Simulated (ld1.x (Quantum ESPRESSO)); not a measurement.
## Run report: Pa, pseudopotential generation

Protactinium (Pa, Z = 91), core [Xe] 4f14 5d10, reference valence 5f2 6s2 6p6 6d2 7s1 7p0, valence charge 13. Level asked for: ultrasoft potential, PBEsol, fully relativistic, made with ld1.x (Quantum ESPRESSO) 7.5.

## Input file
```
 &input
   title='Pa', zed=91., rel=2, dft='PBESOL', iswitch=3,
   config='[Rn] 5f2 6d2 7s1 7p0', rel_dist='average',
   nld=7, rlderiv=3.25, eminld=-5.0, emaxld=5.0, deld=0.02
 /
 &inputp
   pseudotype=3, tm=.true., lloc=-1, rcloc=1.95,
   nlcc=.true., new_core_ps=.true.,
   which_augfun='PSQ', rmatch_augfun=1.60,
   file_pseudopw='Pa.UPF', file_wfcaegen='ae.wfc', file_wfcncgen='nc.wfc', file_beta='beta', file_chi='chi', file_wfcusgen='us.wfc'
 /
8
6S  1  0   2.00   0.00  1.90  2.35  0.0
7S  2  0   1.00   0.00  1.90  2.35  0.0
6P  2  1   6.00   0.00  2.40  3.00  0.0
7P  3  1   0.00   0.00  2.40  3.00  0.0
6D  3  2   2.00   0.00  1.90  2.60  0.0
6D  3  2   0.00   2.00  1.90  2.60  0.0
5F  4  3   2.00   0.00  1.65  2.05  0.0
5F  4  3   0.00   0.85  1.65  2.05  0.0
 &test
   configts(1)='5f2 6s2 6p6 6d2 7s1 7p0'
 /
```

Command:
```bash
ld1.x < Pa.in > Pa.out
```

## Log
```
     Program LD1 v.7.5
 classical turning point too close to mesh           7           0          -1
 classical turning point too close to mesh           7           1           1
 classical turning point too close to mesh           7           1          -2
     --------------------------- All-electron run ----------------------------

     Pa
     dirac relativistic calculation

     atomic number is 91.00
     dft =PBESOL   lsd =0 sic =0 latt =0  beta=0.20 tr2=1.0E-14
     Exchange-correlation= PBESOL
                           (   1   4  10   8   0   0   0)
     mesh =1291 r(mesh) = 100.90107 a.u. xmin = -7.00 dx = 0.01250
     1 Ry =  13.60569312 eV, c = 137.03599908

     n l j   nl                  e(Ry)          e(Ha)          e(eV)
     Spin orbit split results
     1 0 0.5 1S 1( 2.00)     -8287.4726     -4143.7363   -112756.8085
     2 0 0.5 2S 1( 2.00)     -1541.2288      -770.6144    -20969.4864
     2 1 0.5 2P 1( 2.00)     -1485.3626      -742.6813    -20209.3879
     2 1 1.5 2P 1( 4.00)     -1218.8769      -609.4385    -16583.6653
     3 0 0.5 3S 1( 2.00)      -387.4513      -193.7256     -5271.5431
     3 1 0.5 3P 1( 2.00)      -362.1355      -181.0678     -4927.1050
     3 1 1.5 3P 1( 4.00)      -300.9172      -150.4586     -4094.1877
     4 0 0.5 4S 1( 2.00)       -97.8840       -48.9420     -1331.7793
     4 1 0.5 4P 1( 2.00)       -86.5359       -43.2679     -1177.3807
     4 1 1.5 4P 1( 4.00)       -70.6599       -35.3299      -961.3766
     3 2 1.5 3D 1( 4.00)      -260.7799      -130.3900     -3548.0913
     3 2 2.5 3D 1( 6.00)      -248.2914      -124.1457     -3378.1768
     5 0 0.5 5S 1( 2.00)       -21.4958       -10.7479      -292.4653
     5 1 0.5 5P 1( 2.00)       -17.1365        -8.5682      -233.1538
     5 1 1.5 5P 1( 4.00)       -13.4338        -6.7169      -182.7766
     4 2 1.5 4D 1( 4.00)       -52.5703       -26.2852      -715.2559
     4 2 2.5 4D 1( 6.00)       -49.6434       -24.8217      -675.4325
     6 0 0.5 6S 1( 2.00)        -3.2823        -1.6412       -44.6580
     5 2 1.5 5D 1( 4.00)        -7.0730        -3.5365       -96.2337
     5 2 2.5 5D 1( 6.00)        -6.5275        -3.2637       -88.8108
     4 3 2.5 4F 1( 6.00)       -25.8855       -12.9427      -352.1897
     4 3 3.5 4F 1( 8.00)       -25.1309       -12.5655      -341.9238
     6 1 0.5 6P 1( 2.00)        -2.0398        -1.0199       -27.7534
     6 1 1.5 6P 1( 4.00)        -1.4421        -0.7211       -19.6214
     5 3 2.5 5F 1( 0.86)        -0.1401        -0.0700        -1.9057
     5 3 3.5 5F 1( 1.14)        -0.0896        -0.0448        -1.2190
     6 2 1.5 6D 1( 0.80)        -0.1627        -0.0814        -2.2137
     6 2 2.5 6D 1( 1.20)        -0.1312        -0.0656        -1.7855
     7 0 0.5 7S 1( 1.00)        -0.2856        -0.1428        -3.8853
     7 1 0.5 7P 1( 0.00)        -0.1035        -0.0517        -1.4081
     7 1 1.5 7P 1( 0.00)        -0.0665        -0.0333        -0.9054
     Averaged results
     1 0     1S 1( 2.00)     -8287.4726     -4143.7363   -112756.8085
     2 0     2S 1( 2.00)     -1541.2288      -770.6144    -20969.4864
     2 1     2P 1( 6.00)     -1307.7055      -653.8527    -17792.2395
     3 0     3S 1( 2.00)      -387.4513      -193.7256     -5271.5431
     3 1     3P 1( 6.00)      -321.3233      -160.6617     -4371.8268
     4 0     4S 1( 2.00)       -97.8840       -48.9420     -1331.7793
     4 1     4P 1( 6.00)       -75.9519       -37.9759     -1033.3780
     3 2     3D 1(10.00)      -253.2868      -126.6434     -3446.1426
     5 0     5S 1( 2.00)       -21.4958       -10.7479      -292.4653
     5 1     5P 1( 6.00)       -14.6680        -7.3340      -199.5690
     4 2     4D 1(10.00)       -50.8142       -25.4071      -691.3619
     6 0     6S 1( 2.00)        -3.2823        -1.6412       -44.6580
     5 2     5D 1(10.00)        -6.7457        -3.3729       -91.7800
     4 3     4F 1(14.00)       -25.4543       -12.7272      -346.3235
     6 1     6P 1( 6.00)        -1.6414        -0.8207       -22.3320
     5 3     5F 1( 2.00)        -0.1112        -0.0556        -1.5133
     6 2     6D 1( 2.00)        -0.1438        -0.0719        -1.9568
     7 0     7S 1( 1.00)        -0.2856        -0.1428        -3.8853
     7 1     7P 1( 0.00)        -0.0789        -0.0394        -1.0730

     final scf error:  4.8E-15 reached in  32 iterations

     Etot =  -54590.362405 Ry,  -27295.181202 Ha, -742739.718353 eV

     Ekin =   66594.995317 Ry,   33297.497659 Ha,  906071.069810 eV
     Encl = -140673.671281 Ry,  -70336.835640 Ha,-1913962.801933 eV
     Eh   =   20412.996496 Ry,   10206.498248 Ha,  277732.966051 eV
     Exc  =    -924.682937 Ry,    -462.341469 Ha,  -12580.952281 eV

     normalization and overlap integrals

     s(1S/1S) =  1.000000  <r> =   0.0139  <r2> =    0.0003  r(max) =   0.0082
     s(2S/2S) =  1.000000  <r> =   0.0575  <r2> =    0.0040  r(max) =   0.0492
     s(2P/2P) =  1.000000  <r> =   0.0466  <r2> =    0.0028  r(max) =   0.0360
     s(2P/2P) =  1.000000  <r> =   0.0567  <r2> =    0.0039  r(max) =   0.0440
     s(3S/3S) =  1.000000  <r> =   0.1496  <r2> =    0.0258  r(max) =   0.1390
     s(3P/3P) =  1.000000  <r> =   0.1406  <r2> =    0.0232  r(max) =   0.1289
     s(3P/3P) =  1.000000  <r> =   0.1588  <r2> =    0.0293  r(max) =   0.1461
     s(4S/4S) =  1.000000  <r> =   0.3257  <r2> =    0.1199  r(max) =   0.3093
     s(4P/4P) =  1.000000  <r> =   0.3243  <r2> =    0.1198  r(max) =   0.3055
     s(4P/4P) =  1.000000  <r> =   0.3606  <r2> =    0.1478  r(max) =   0.3419
     s(3D/3D) =  1.000000  <r> =   0.1370  <r2> =    0.0220  r(max) =   0.1138
     s(3D/3D) =  1.000000  <r> =   0.1424  <r2> =    0.0237  r(max) =   0.1181
     s(5S/5S) =  1.000000  <r> =   0.6825  <r2> =    0.5208  r(max) =   0.6467
     s(5P/5P) =  1.000000  <r> =   0.7115  <r2> =    0.5686  r(max) =   0.6631
     s(5P/5P) =  1.000000  <r> =   0.7909  <r2> =    0.7023  r(max) =   0.7420
     s(4D/4D) =  1.000000  <r> =   0.3580  <r2> =    0.1477  r(max) =   0.3293
     s(4D/4D) =  1.000000  <r> =   0.3689  <r2> =    0.1567  r(max) =   0.3376
     s(6S/6S) =  1.000000  <r> =   1.5131  <r2> =    2.5586  r(max) =   1.3863
     s(5D/5D) =  1.000000  <r> =   0.8914  <r2> =    0.9029  r(max) =   0.7998
     s(5D/5D) =  1.000000  <r> =   0.9200  <r2> =    0.9618  r(max) =   0.8304
     s(4F/4F) =  1.000000  <r> =   0.3597  <r2> =    0.1519  r(max) =   0.2906
     s(4F/4F) =  1.000000  <r> =   0.3652  <r2> =    0.1564  r(max) =   0.2942
     s(6P/6P) =  1.000000  <r> =   1.7001  <r2> =    3.2525  r(max) =   1.5131
     s(6P/6P) =  1.000000  <r> =   1.9447  <r2> =    4.2663  r(max) =   1.7145
     s(5F/5F) =  1.000000  <r> =   1.6180  <r2> =    3.4221  r(max) =   1.1070
     s(5F/5F) =  1.000000  <r> =   1.6990  <r2> =    3.8618  r(max) =   1.1209
     s(6D/6D) =  1.000000  <r> =   3.3323  <r2> =   13.3980  r(max) =   2.4330
     s(6D/6D) =  1.000000  <r> =   3.5791  <r2> =   15.5479  r(max) =   2.5900
     s(7S/7S) =  1.000000  <r> =   4.2071  <r2> =   20.0378  r(max) =   3.5846
     s(7P/7P) =  1.000000  <r> =   5.6588  <r2> =   36.8966  r(max) =   4.6606
     s(7P/7P) =  1.000000  <r> =   6.6782  <r2> =   51.5602  r(max) =   5.4148

     ------------------------ End of All-electron run ------------------------

     --------------------- Generating US pseudopotential ---------------------

      Generating local potential from pseudized AE potential:
      Matching radius rcloc =   1.9500

      Local pseudo, rcloc= 1.943 Estimated cut-off energy=     6.66 Ry

      Computing core charge for nlcc:

       r > 1.18 : true rho core
      Core charge pseudized with two Bessel functions
      Integrated core pseudo-charge :  26.60

     Fully relativistic calculation: |psi|^2

     Wfc 6S LC norm =  0.99972391 SC norm =  0.00027605 missing  0.00000003

     Wfc 7S LC norm =  0.99996650 SC norm =  0.00003172 missing  0.00000178

     Wfc 6P LC norm =  0.99978210 SC norm =  0.00021783 missing  0.00000006

     Wfc 6P LC norm =  0.99983303 SC norm =  0.00016647 missing  0.00000050

     Wfc 7P LC norm =  0.99998277 SC norm =  0.00001680 missing  0.00000043

     Wfc 7P LC norm =  0.99998767 SC norm =  0.00001058 missing  0.00000174

     Wfc 6D LC norm =  0.99994280 SC norm =  0.00005711 missing  0.00000009

     Wfc 6D LC norm =  0.99995055 SC norm =  0.00004524 missing  0.00000422

     Wfc 5F LC norm =  0.99974339 SC norm =  0.00025660 missing  0.00000001

     Wfc 5F LC norm =  0.99975901 SC norm =  0.00023994 missing  0.00000105
      Wfc-us  6S rcutus= 2.373  Estimated cut-off energy=     9.86 Ry
      Wfc-us  7S rcutus= 2.373  Estimated cut-off energy=    19.66 Ry
      Wfc-us  6P rcutus= 2.972  Estimated cut-off energy=     9.96 Ry
      Wfc-us  6P rcutus= 2.972  Estimated cut-off energy=     9.68 Ry
      Wfc-us  7P rcutus= 2.972  Estimated cut-off energy=    18.55 Ry
      Wfc-us  7P rcutus= 2.972  Estimated cut-off energy=    17.69 Ry
      Wfc-us  6D rcutus= 2.623  Estimated cut-off energy=    16.25 Ry
      Wfc-us  6D rcutus= 2.623  Estimated cut-off energy=    16.14 Ry
      Wfc-us  6D rcutus= 2.623  Estimated cut-off energy=    25.39 Ry
      Wfc-us  6D rcutus= 2.623  Estimated cut-off energy=    24.18 Ry
      Wfc-us  5F rcutus= 2.042  Estimated cut-off energy=    37.95 Ry
      Wfc-us  5F rcutus= 2.042  Estimated cut-off energy=    37.86 Ry
      Wfc-us  5F rcutus= 2.042  Estimated cut-off energy=    54.59 Ry
      Wfc-us  5F rcutus= 2.042  Estimated cut-off energy=    51.94 Ry

     Q pseudized with Bessel functions
     Expected ecutrho=     235.5374 due to l1=  3   l2=  3

 %%%%%%%%%%%%%%%%%%%%%%%%%%%%%%%%%%%%%%%%%%%%%%%%%%%%%%%%%%%%%%%%%%%%%%%%%%%%%%
     Error in routine chargeps (1):
     negative rho
 %%%%%%%%%%%%%%%%%%%%%%%%%%%%%%%%%%%%%%%%%%%%%%%%%%%%%%%%%%%%%%%%%%%%%%%%%%%%%%

     stopping ...
```

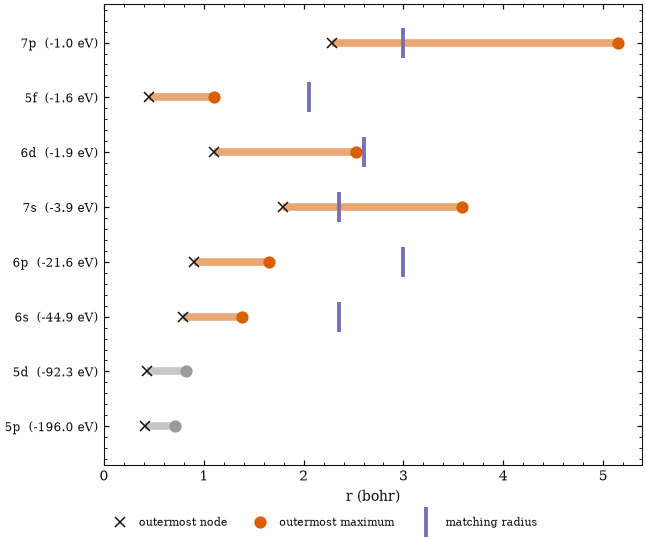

**Figure 1.** Outer shells of the all-electron reference atom: each bar runs from the outermost node (or the nucleus) to the outermost maximum of u(r); the tick is the radius chosen for the pseudo-wave. Shells without a tick have no pseudo-wave of their own. Levels, nodes and maxima are from ld1.x, scalar-relativistic.

- Radii against the shells: 6s: 2.35 bohr, outside the maximum; 6p: 3.00 bohr, outside the maximum; 7s: 2.35 bohr, between node and maximum; 6d: 2.60 bohr, outside the maximum; 5f: 2.05 bohr, outside the maximum; 7p: 3.00 bohr, between node and maximum.

## What the run reported

```
quantity                      value
 outcome        ended with an error
hardware  1 CPU thread, shared host
```

## Diagnosis

The generator stopped with the message “chargeps: negative rho”. In words: the spherical valence density built from the smooth waves and the augmentation charge turned negative at some radius.

Cost: the run behind this lasted 0.32 s of wall time on one thread (processor not recorded).
